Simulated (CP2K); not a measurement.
Consider morpholine at its PBE geometry (Å).

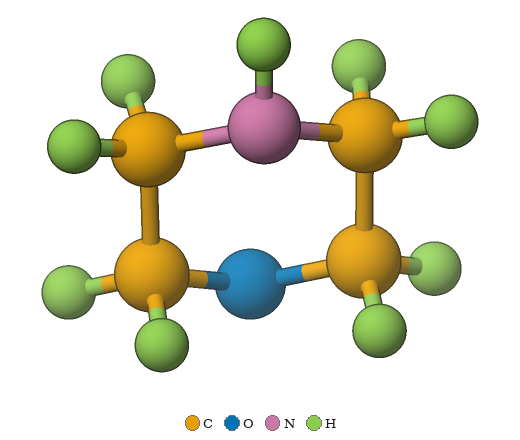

The molecule (carbon orange, oxygen blue, nitrogen pink, hydrogen green).

```xyz
15

C     1.1945   -0.5501   -0.3395
C     0.0567   -1.4830    0.0606
O    -1.2215   -0.9356   -0.3065
C    -1.4083    0.3446    0.3212
C    -0.3050    1.3215   -0.0714
N     0.9914    0.7490    0.3149
H     1.2130   -0.4746   -1.4470
H     2.1541   -0.9749   -0.0098
H     0.0850   -1.6566    1.1529
H     0.1352   -2.4473   -0.4582
H    -1.4197    0.2199    1.4204
H    -2.3914    0.7049   -0.0093
H    -0.4519    2.2750    0.4572
H    -0.3804    1.5170   -1.1617
H     1.7484    1.3899    0.0763
```

Method: CP2K XAS_TDP, all-electron GAPW, PBEh(45%), aug-cc-pVDZ, TDA, no relativity.

**Question.** Where do the O K-edge lines lie, and how strong are they?

Leading lines: O3 531.42 eV. The leading line of an atom is its first one with 35 % of the strongest within 2.5 eV of its lowest line over the strength cut. 

The first six lines of each atom with a strength over 0.0015:

```csv
atom,energy (eV),states,"strength, one atom"
O3 (bonded to 2 C),531.42,1,0.0099
,531.66,1,0.0096
,532.09,1,0.0074
,532.66,1,0.0264
,532.96,1,0.0020
,533.14,2,0.0180
```

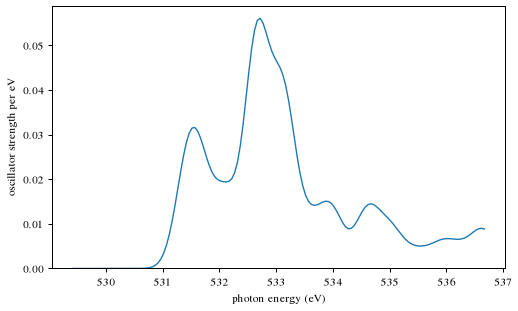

All atoms added, broadened by 0.5 eV.

Lines are vertical, at one geometry, with no vibrational structure. Without a correction of the core level, line positions, and the gaps between valence and Rydberg lines, follow the share of exact exchange. At this level such K lines come out 3 to 6 eV under measured ones. These values hold no scalar relativity, about 0.4 eV for O 1s. Rydberg lines, and the discretised continuum above threshold, depend on the basis and the box.

Run time: 98 s on 2 threads of Arm Neoverse V1, shared host (CP2K, core-level spectrum, PBEh(45%), all-electron, C4H9NO, 15 atoms, basis aug-cc-pVDZ).

[Banner, clock and machine lines of the logs are left out without a mark of their own.]

[Logs are printed without paths, hosts, clocks, repeated set-up lines and the standing remarks that a program may print on its own settings, such as how far it seeks lower states.]

[Hosts, paths, dates, database ids (printed as entryN), source tags and the programs' standing remarks are cut or masked in the printed files.]
